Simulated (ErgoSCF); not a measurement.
# BPW91(Ergo)/Turbomole-SVP (Cartesian functions) run of BH2Cl (SMILES BCl)

What is the energy difference between two shapes of BH2Cl at BPW91(Ergo)/Turbomole-SVP (Cartesian functions)? 

The calculation is run with ErgoSCF 3.8.

3 further runs of the same task are left out: 3 set aside as unsound or not needed.

### 1 The molecule

BH2Cl: 4 atoms, total charge 0, spin state singlet. SMILES: `BCl`. The coordinates come from a PBE0-D4/def2-TZVP relaxation.

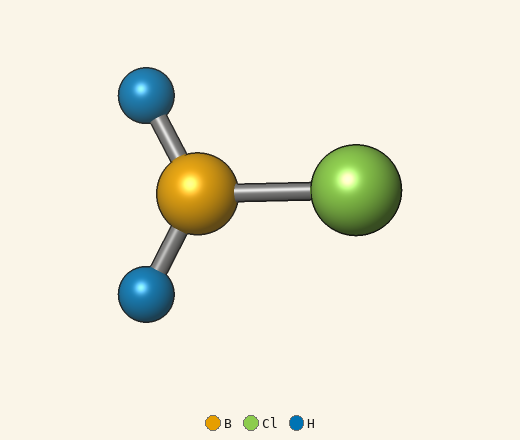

The structure, seen from a chosen angle (boron amber, chlorine green, hydrogen blue).

### 2 The energy at BPW91(Ergo)/Turbomole-SVP (Cartesian functions)

mol.xyz reads:

```xyz
4
BClH2
B     -0.116700     0.021700    -0.075300
Cl     1.365000    -0.395300     0.721200
H     -1.106200    -0.559500     0.240400
H     -0.086600     0.872800    -0.906600
```

ergo.in reads:

```
set_nthreads("env")
molecule "mol.xyz"
tmpdir = "."
basis = "Turbomole-SVP"
scf.use_diagonalization = 1
scf.output_mulliken_pop = 1
XC.type = "LMG"
use_6_d_functions = 1
scf.max_number_of_iterations = 100
run "BPW91"
```

On the command line:

```sh
$ ergo < ergo.in
```

Output:

```text
[...]
INMA  use_6_d_functions := 1
[...]
INSC Energy   1 =       -219.68332266194
[...]
INDE E_LUMO =         -0.04447431455
[...]
INSC Energy  16 =       -486.10463024953  ( diff     -0.000000000043769 )
[...]
RESC CONVERGED after  16 iterations.
RESC FINAL ENERGY:       -486.10463024953
[...]
INSC SCF: dipole_moment_x [atomic units] =      -0.20280139
INSC SCF: dipole_moment_y [atomic units] =       0.05713132
INSC SCF: dipole_moment_z [atomic units] =      -0.10908119
[...]
```

It took 2.9 s on 1 thread of Arm Neoverse V1, shared host; peak memory 0.26 GiB.

### 3 The distorted shape

mol.xyz reads:

```xyz
4

B     -0.080773    -0.025338    -0.051085
Cl     1.457954    -0.386768     0.773751
H     -1.137162    -0.576160     0.232752
H     -0.101289     0.858311    -0.858884
```

input.ego reads:

```
set_nthreads(1)
molecule "mol.xyz"
tmpdir = "."
scf.use_diagonalization = 1
XC.type = "LMG"
basis = "Turbomole-SVP"
scf.max_number_of_iterations = 100
use_6_d_functions = 1
scf.output_mulliken_pop = 1
run "BPW91"
```

On the command line:

```sh
$ ergo < input.ego
```

Output:

```text
[...]
INMA  use_6_d_functions := 1
[...]
INSC Energy   1 =       -219.22291675537
[...]
INDE E_LUMO =         -0.05010565488
[...]
INSC Energy  16 =       -486.10297830959  ( diff     -0.000000000051728 )
[...]
RESC CONVERGED after  16 iterations.
RESC FINAL ENERGY:       -486.10297830959
[...]
INSC SCF: dipole_moment_x [atomic units] =      -0.22907791
INSC SCF: dipole_moment_y [atomic units] =       0.02810048
INSC SCF: dipole_moment_z [atomic units] =      -0.14330456
[...]
```

Wall time 2.9 s (1 thread of Arm Neoverse V1, shared host); peak memory 0.26 GiB.

### 4 What came out

Level: BPW91(Ergo)/Turbomole-SVP (Cartesian functions).

| quantity | value |
| --- | --- |
| first shape: total energy | -486.10463 Eh |
| first shape: dipole moment | 0.60 D |
| distorted shape: total energy | -486.10298 Eh |
| distorted shape: dipole moment | 0.69 D |
| energy change with the atoms displaced | 0.045 eV |

In words: With the atoms displaced the energy rises by 0.04 eV (4.3 kJ/mol). The first shape isn't relaxed at this level, so the change isn't measured from a minimum. Mulliken charges (first shape) run from -0.20 on H3 to +0.55 on B1; they depend strongly on the basis. Mulliken charges (distorted shape) run from -0.20 on H4 to +0.57 on B1; they depend strongly on the basis.
